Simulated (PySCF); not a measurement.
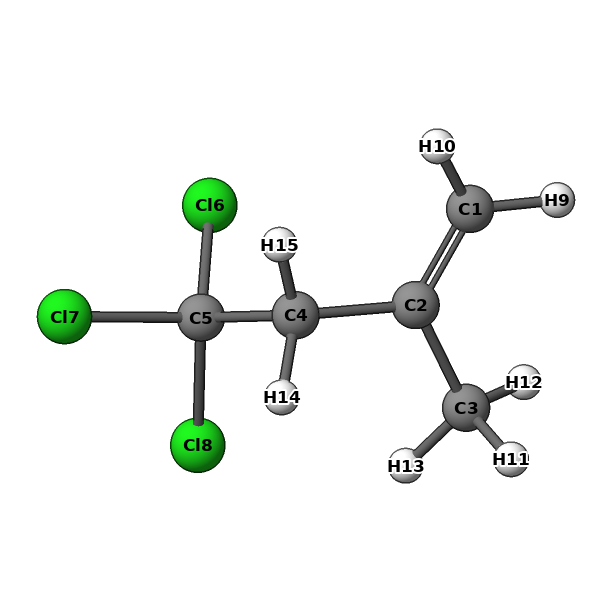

The questions are on isotropic NMR shieldings of the Cl atoms. Geometry: a frame of a GFN2-xTB molecular-dynamics simulation, not a minimum. Properties computed with GIAO PBE0/pcSseg-1 NMR shielding, non-relativistic, gas phase (PySCF 2.14.0).

Give the isotropic NMR shieldings of the Cl atoms atom by atom.

| atom | σ (ppm) |
| --- | --- |
| Cl6 | 537.3 |
| Cl7 | 444.0 |
| Cl8 | 401.0 |

The PBE0/pcSseg-1 NMR shielding run behind this (15 atoms in its input) took 30 s of wall time on one thread of Intel Xeon 6975P-C, with a peak memory of 0.88 GiB. The host was shared with other jobs.
